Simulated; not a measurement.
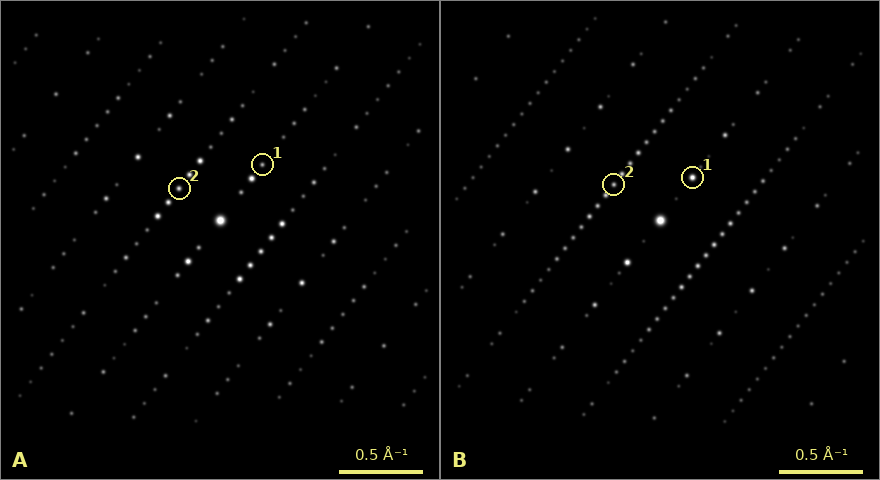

Kinematic electron diffraction patterns (300 kV, B = 0.5 Å², same scale) along [110] of the run's own cell, for the start and the end of one relaxation of CsSe2 with DFT PBE, scalar-relativistic, plane waves, PAW. k mesh 8×8×4. The start is a generated model structure, and the relaxation ends in the nearest stationary point of its symmetry, not necessarily the ground state. Spot 1 is 0 0 -4 and spot 2 is -1 1 0 in both.

Start structure:

```
Cs Se
1.0
     4.51547    0.00000    0.00000
     0.00000    4.51547    0.00000
     0.00000    0.00000    9.47630
Cs Se
2 4
Direct
  0.50000 0.00000 0.28000
  0.00000 0.50000 0.72000
  0.00000 0.00000 0.00000
  0.50000 0.50000 0.00000
  0.50000 0.00000 0.64000
  0.00000 0.50000 0.36000
```

**Which pattern belongs to the start structure, and which to the relaxed one?**

A is the start: its cell gives d(1) = 2.369 Å, d(2) = 3.193 Å and an angle of 90.0°. B is the relaxed structure, with d(1) = 3.084 Å (+30.2 %), d(2) = 2.843 Å (-11.0 %) and 90.0°.

**Name reflections whose intensity changes strongly on relaxation.**

0 0 3, 2 -2 -3, 0 0 11 fade out of sight; 0 0 12, 1 -1 8 come into sight; 0 0 2 goes from 12 to 0.35 % of the strongest spot; 0 0 4 goes from 13 to 100 % of the strongest spot; 1 -1 7 goes from 0.39 to 8.6 % of the strongest spot.

**What did the relaxation do to the structure and the energy?**

The volume changed by +3.2 % to 33.23 Å³ an atom; with the mean shift removed, the atoms moved by up to 1.51 Å relative to the cell; the space group stayed P4/nmm (No. 129); the free energy fell by 690 meV an atom. Relaxed cell: a = 4.020 Å, b = 4.020 Å, c = 12.335 Å, α = 90.00°, β = 90.00°, γ = 90.00°.

The PBE cell relaxation behind this (6 atoms in its input) took 10 min (wall time) on one thread of Arm Neoverse V1, with a peak memory of 0.62 GiB. The command was `dft run input.yaml --threads 1 --pin off --max-ram 2560MiB --backend cpu --events-out ev --progress --plain --runs-dir out`. The host was shared, so the time is rough. The program was a development build.
